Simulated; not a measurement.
# Layer-resolved density of states of Cl-SiSi-Cl chair monolayer

The density of states of Cl-SiSi-Cl chair monolayer, projected onto the atoms of each layer (PBE-D3(BJ), 18 × 18 k-points in the plane). Symbols along the top name the layers, the dashed line is the valence edge. The brightest or darkest 1 % of values share one colour.

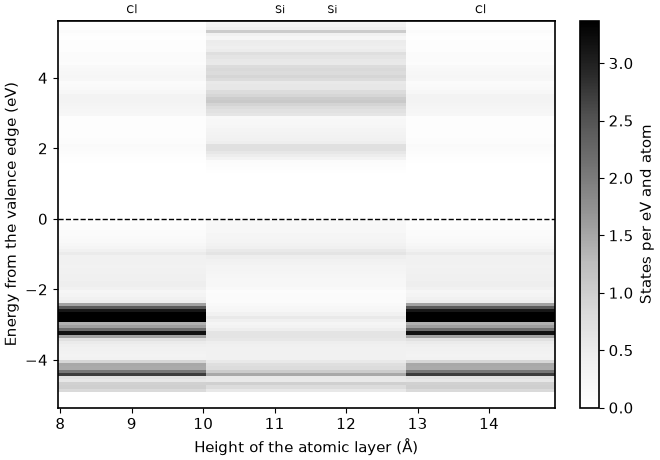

On this mesh of k-points the gap is 1.27 eV, and no layer has states in it. In the top 1 eV of the valence band the Si layers at 11.1 and 11.8 Å have the most states per atom (0.32 per eV), in the lowest 1 eV of the conduction band the Si layers at 11.1 and 11.8 Å (0.34). The sheet is a model: the run doesn't tell whether it can be made.

Unless a measurement is named, the values are calculated.

The run (SCF, bands and DOS, PBE-D3(BJ), SiCl, 4 atoms, k-mesh 18×18×1, cutoff 420 eV) took 18 s on 2 threads of Arm Neoverse V1, shared host.
